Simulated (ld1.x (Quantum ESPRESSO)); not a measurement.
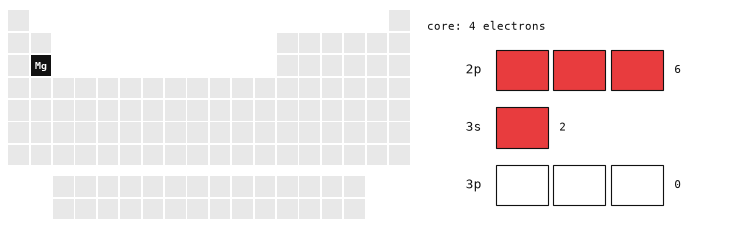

Figure 1. Left, the place of magnesium in the periodic table; right, the valence shells of the reference configuration: a box for each of the 2l + 1 orbitals, shaded by the share of the shell that is filled, with the electron count at the right.

**Mg: pseudopotential generation**

- system: magnesium (Mg, Z = 12), core [He] 2s2, reference valence 2p6 3s2 3p0, valence charge 8.
- method: PAW potential, PBE, non-relativistic, made with ld1.x (Quantum ESPRESSO) 7.5

Input file:
```
 &input
   title='Mg', zed=12., rel=0, dft='PBE', iswitch=3,
   config='[Ne] 3s2 3p0 3d-2',
   nld=3, rlderiv=4.25, eminld=-5.0, emaxld=5.0, deld=0.02
 /
 &inputp
   pseudotype=3, lpaw=.true., tm=.true., lloc=-1, rcloc=2.66,
   nlcc=.true.,
   which_augfun='PSQ', rmatch_augfun=1.04,
   file_pseudopw='Mg.UPF', file_wfcaegen='ae.wfc', file_wfcncgen='nc.wfc', file_beta='beta', file_chi='chi', file_wfcusgen='us.wfc'
 /
5
3S  1  0   2.00   0.00  3.38  3.90  0.0
3S  1  0   0.00   1.70  3.38  3.90  0.0
2P  2  1   6.00   0.00  1.36  1.62  0.0
3P  3  1   0.00   0.00  1.36  1.62  0.0
3D  3  2  -2.00   0.30  2.78  3.30  0.0
 &test
   configts(1)='2p6 3s2 3p0'
 /
```

Input of the test run:
```
 &input
   title='Mg', zed=12., rel=0, dft='PBE', iswitch=2,
   config='[Ne] 3s2 3p0 3d-2'
 /
 &test
   file_pseudo='Mg.UPF', nconf=8,
   configts(1)='2p6 3s2 3p0',
   configts(2)='2p6 3s1 3p0',
   configts(3)='2p6 3s0 3p0',
   configts(4)='2p6 3s1.5 3p0',
   configts(5)='2p6 3s0 3p2',
   configts(6)='2p6 3s0 3p1',
   configts(7)='2p6 3s1 3p1',
   configts(8)='2p5 3s2 3p0'
 /
```

Launched with:
```bash
ld1.x < Mg.in > Mg.out
```

The program's output:
```
     Program LD1 v.7.5

     !!!!!!!!!!!!!!!!!!! WARNING !!!!!!!!!!!!!!!!!!!!!!!
     Message from routine ld1_readin:
     US requires at least two energies per channel 3D
     !!!!!!!!!!!!!!!!!!!!!!!!!!!!!!!!!!!!!!!!!!!!!!!!!!!
     --------------------------- All-electron run ----------------------------

     Mg

     atomic number is 12.00
     dft =PBE   lsd =0 sic =0 latt =0  beta=0.20 tr2=1.0E-14
     Exchange-correlation= PBE
                           (   1   4   3   4   0   0   0)
     mesh =1129 r(mesh) = 100.99726 a.u. xmin = -7.00 dx = 0.01250
     1 Ry =  13.60569312 eV

     n l     nl                  e(Ry)          e(Ha)          e(eV)
     1 0     1S 1( 2.00)       -92.4018       -46.2009     -1257.1899
     2 0     2S 1( 2.00)        -5.8470        -2.9235       -79.5519
     2 1     2P 1( 6.00)        -3.4291        -1.7146       -46.6556
     3 0     3S 1( 2.00)        -0.3454        -0.1727        -4.6988
     3 1     3P 1( 0.00)        -0.0983        -0.0491        -1.3373

     final scf error:  7.5E-15 reached in  27 iterations

     Etot =    -399.911397 Ry,    -199.955698 Ha,   -5441.071737 eV

     Ekin =     399.187802 Ry,     199.593901 Ha,    5431.226737 eV
     Encl =    -958.075728 Ry,    -479.037864 Ha,  -13035.284338 eV
     Eh   =     191.588231 Ry,      95.794115 Ha,    2606.690671 eV
     Exc  =     -32.611702 Ry,     -16.305851 Ha,    -443.704806 eV

     normalization and overlap integrals

     s(1S/1S) =  1.000000  <r> =   0.1309  <r2> =    0.0231  r(max) =   0.0854
     s(2S/2S) =  1.000000  <r> =   0.6989  <r2> =    0.5884  r(max) =   0.5502
     s(2P/2P) =  1.000000  <r> =   0.6897  <r2> =    0.6117  r(max) =   0.4796
     s(3S/3S) =  1.000000  <r> =   3.1553  <r2> =   11.6883  r(max) =   2.5602
     s(3P/3P) =  1.000000  <r> =   4.5885  <r2> =   25.4495  r(max) =   3.4559

     ------------------------ End of All-electron run ------------------------

     --------------------- Generating PAW atomic setup --------------------

      Generating local potential from pseudized AE potential:
      Matching radius rcloc =   2.6600

      Local pseudo, rcloc= 2.691 Estimated cut-off energy=     3.24 Ry

      Computing core charge for nlcc:

       r > 0.19 : true rho core
       r < 0.19 : rho core = a sin(br)/r    a=  46.76  b=  13.03

      Integrated core pseudo-charge :   3.03
      Wfc-us  3S rcutus= 3.916  Estimated cut-off energy=     3.23 Ry
      Wfc-us  3S rcutus= 3.916  Estimated cut-off energy=     3.61 Ry
      Wfc-us  2P rcutus= 1.632  Estimated cut-off energy=    31.97 Ry
      Wfc-us  3P rcutus= 1.632  Estimated cut-off energy=    62.09 Ry
      Wfc-us  3D rcutus= 3.287  Estimated cut-off energy=     9.93 Ry

     Required augmentation: PSQ   radius:    1.040000

     Q pseudized with Bessel functions
     Expected ecutrho=     326.5720 due to l1=  2   l2=  2

     Estimated PAW energy =  -95.210063 Ryd

     The PAW screened D coefficients
     0.47465     0.35771     0.00000     0.00000     0.00000
     0.35771     0.26477     0.00000     0.00000     0.00000
     0.00000     0.00000    -4.37049    -1.03996     0.00000
     0.00000     0.00000    -1.03996    -1.66164     0.00000
     0.00000     0.00000     0.00000     0.00000    -0.01225

     The PAW descreened D coefficients (US)
     0.09118    -0.01469     0.00000     0.00000     0.00000
    -0.01469    -0.15729     0.00000     0.00000     0.00000
     0.00000     0.00000    -2.95764    -1.12020     0.00000
     0.00000     0.00000    -1.12020    -1.79570     0.00000
     0.00000     0.00000     0.00000     0.00000    -0.42938

     ------------------- End of pseudopotential generation -------------------

     --------------------------- All-electron run ----------------------------

     Mg

     atomic number is 12.00
     dft = SLA  PW   PBX  PBC   lsd =0 sic =0 latt =0  beta=0.20 tr2=1.0E-14
     Exchange-correlation=  SLA  PW   PBX  PBC
                           (   1   4   3   4   0   0   0)
     mesh =1129 r(mesh) = 100.99726 a.u. xmin = -7.00 dx = 0.01250
     1 Ry =  13.60569312 eV

     n l     nl                  e(Ry)          e(Ha)          e(eV)
     1 0     1S 1( 2.00)       -92.4018       -46.2009     -1257.1899
     2 0     2S 1( 2.00)        -5.8470        -2.9235       -79.5519
     2 1     2P 1( 6.00)        -3.4291        -1.7146       -46.6556
     3 0     3S 1( 2.00)        -0.3454        -0.1727        -4.6988
     3 1     3P 1( 0.00)        -0.0983        -0.0491        -1.3373

     final scf error:  7.5E-15 reached in  27 iterations

     Etot =    -399.911397 Ry,    -199.955698 Ha,   -5441.071737 eV

     Ekin =     399.187802 Ry,     199.593901 Ha,    5431.226737 eV
     Encl =    -958.075728 Ry,    -479.037864 Ha,  -13035.284338 eV
     Eh   =     191.588231 Ry,      95.794115 Ha,    2606.690671 eV
     Exc  =     -32.611702 Ry,     -16.305851 Ha,    -443.704806 eV

     normalization and overlap integrals

     s(1S/1S) =  1.000000  <r> =   0.1309  <r2> =    0.0231  r(max) =   0.0854
     s(2S/2S) =  1.000000  <r> =   0.6989  <r2> =    0.5884  r(max) =   0.5502
     s(2P/2P) =  1.000000  <r> =   0.6897  <r2> =    0.6117  r(max) =   0.4796
     s(3S/3S) =  1.000000  <r> =   3.1553  <r2> =   11.6883  r(max) =   2.5602
     s(3P/3P) =  1.000000  <r> =   4.5885  <r2> =   25.4495  r(max) =   3.4559

     ------------------------ End of All-electron run ------------------------

     Computing logarithmic derivative in   4.24764
     Computing logarithmic derivative in   4.24764
     Computing the partial wave expansion
     R is outside the sphere for l=    0 j= 0.00
     R is outside the sphere for l=    0 j= 0.00
     R is outside the sphere for l=    1 j= 0.00
     R is outside the sphere for l=    1 j= 0.00
     R is outside the sphere for l=    2 j= 0.00

     ---------------------- Testing the pseudopotential ----------------------

     Mg

     atomic number is 12.00   valence charge is  8.00
     dft = SLA  PW   PBX  PBC   lsd =0 sic =0 latt =0  beta=0.20 tr2=1.0E-14
     mesh =1129 r(mesh) = 100.99726 xmin = -7.00 dx = 0.01250

     n l     nl             e AE (Ry)        e PS (Ry)    De AE-PS (Ry)
     2 1     2P   1( 6.00)       -3.42912       -3.42912        0.00000
     1 0     3S   1( 2.00)       -0.34536       -0.34536        0.00000
     3 1     3P   1( 0.00)       -0.09829       -0.09829        0.00000

     eps = 1.2E-22  iter =  1

     Etot =    -399.911397 Ry,    -199.955698 Ha,   -5441.071737 eV
     Etotps =   -95.210063 Ry,     -47.605031 Ha,   -1295.398894 eV

     Ekin =      96.088956 Ry,      48.044478 Ha,    1307.356848 eV
     Encl =    -217.444191 Ry,    -108.722095 Ha,   -2958.478934 eV
     Ehrt =      58.756874 Ry,      29.378437 Ha,     799.427999 eV
     Ecxc =     -32.611702 Ry,     -16.305851 Ha,    -443.704806 eV
     (Ecc =      -7.334409 Ry,      -3.667205 Ha,     -99.789719 eV)

     ---------------------- End of pseudopotential test ----------------------
```

Output of the test run (extracts):
```
     ---------------------- Testing the pseudopotential ----------------------

     Mg

     atomic number is 12.00   valence charge is  8.00
     dft =SLA  PW   PBX  PBC   lsd =0 sic =0 latt =0  beta=0.20 tr2=1.0E-14
     mesh =1129 r(mesh) = 100.99726 xmin = -7.00 dx = 0.01250

     n l     nl             e AE (Ry)        e PS (Ry)    De AE-PS (Ry)
     2 1     2P   1( 6.00)       -3.42912       -3.42912       -0.00000
     1 0     3S   1( 2.00)       -0.34536       -0.34536       -0.00000
     3 1     3P   1( 0.00)       -0.09829       -0.09829       -0.00000

     eps = 4.9E-21  iter =  1

     Etot =    -399.911397 Ry,    -199.955698 Ha,   -5441.071738 eV
     Etotps =   -95.210063 Ry,     -47.605031 Ha,   -1295.398894 eV

     Ekin =      96.088956 Ry,      48.044478 Ha,    1307.356848 eV
     Encl =    -217.444191 Ry,    -108.722095 Ha,   -2958.478934 eV
     Ehrt =      58.756874 Ry,      29.378437 Ha,     799.427999 eV
     Ecxc =     -32.611702 Ry,     -16.305851 Ha,    -443.704806 eV
     (Ecc =      -7.334409 Ry,      -3.667205 Ha,     -99.789719 eV)

     ---------------------- End of pseudopotential test ----------------------
```

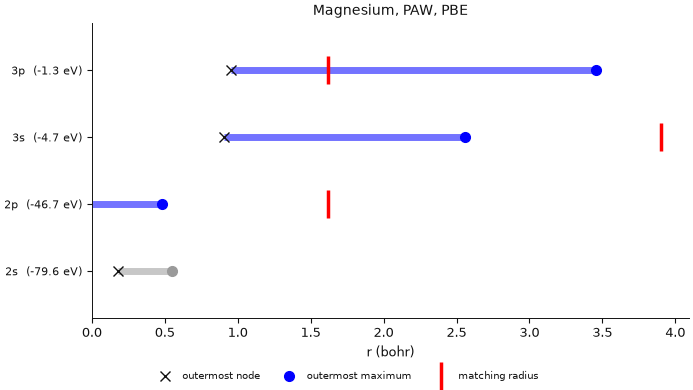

Figure 2. Outer shells of the all-electron reference atom: each bar runs from the outermost node (or the nucleus) to the outermost maximum of u(r); the tick is the radius chosen for the pseudo-wave. Shells without a tick have no pseudo-wave of their own. Levels, nodes and maxima are from ld1.x, non-relativistic.

- Radii against the shells: 2p: 1.62 bohr, outside the maximum; 3s: 3.90 bohr, outside the maximum; 3p: 1.62 bohr, between node and maximum.

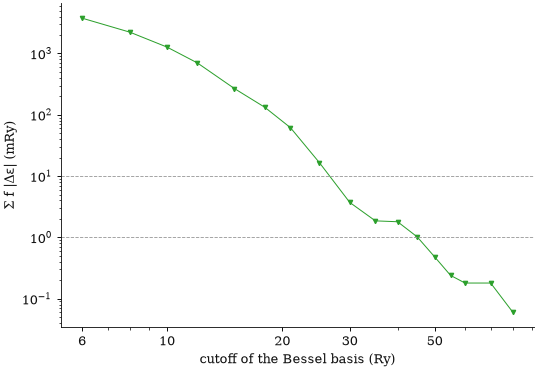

Figure 3. The pseudo-atom Hamiltonian at the reference potential is diagonalised in spherical Bessel functions (20 bohr box) up to the cutoff. Curve: occupation-weighted sum of the valence levels' distances from their values at 400 Ry.

- Error at 6 Ry: about 3800 mRy.
- Cutoffs for 10 and 1 mRy in the occupation-weighted sum of levels: 30 Ry and 50 Ry, on the ladder of cutoffs that was run.

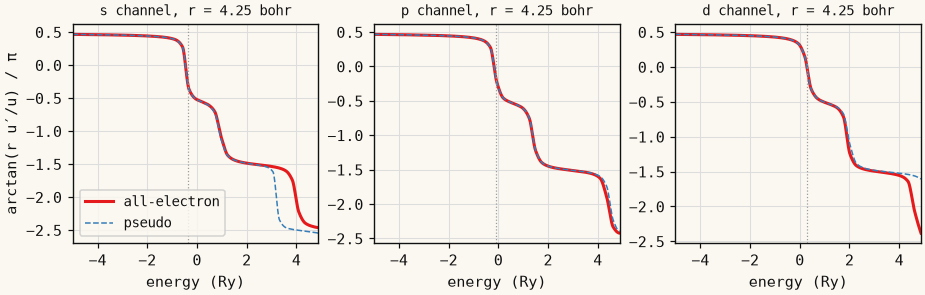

Figure 4. Unwrapped phase arctan(r u′/u) in units of π against energy, all-electron (solid) and pseudo (dashed); the pseudo phase is matched to the all-electron one at the reference energy. Here u = r R(r). A near-vertical step is a level narrower than the spacing of the points behind the curves. The dotted line marks the reference energy of the channel.

- Ghost states: Going away from the reference energies, the phases part by more than π/2 in: s at about 3.2 Ry (above its reference energy, pseudo phase lower); d at about 4.6 Ry (above its reference energy, pseudo phase higher). Such a step is either a state that only one of the two atoms has or an ordinary level shifted in energy. The separate test gives: no ghost state below the valence levels in the s, p, d, f channels.
- Range over which the phases agree within 0.05 rad: s: up to about 0.7 Ry; p: up to about 4.0 Ry; d: up to about 1.6 Ry.

Summary:

- outcome: generated
- cutoffs needed: 30 Ry and 50 Ry (the cutoffs, on a coarse ladder, from which the occupation-weighted sum of valence levels, in a spherical-Bessel basis at the reference potential, stays within 10 and 1 mRy of its value at 400 Ry); ghost states and empty shells don't enter this sum
- ghost test: no ghost state below the valence levels in the s, p, d, f channels (spherical-Bessel basis up to 400 Ry, 20 bohr box)
- configuration tests: test run stopped at test 1 of 7 (negative rho)
- lowest eigenvalue of the overlap operator S in a Bessel basis (separate test): 0.095 (p channel)
- density cutoff estimated by the generator: 327 Ry
- range over which the phases arctan(r u′/u) at the test radius agree within 0.05 rad (a looser test near the poles than one of phase shifts): s: up to about 0.7 Ry; p: up to about 4.0 Ry; d: up to about 1.6 Ry
- hardware: 1 CPU thread, shared host
- wall time: 0.68 s
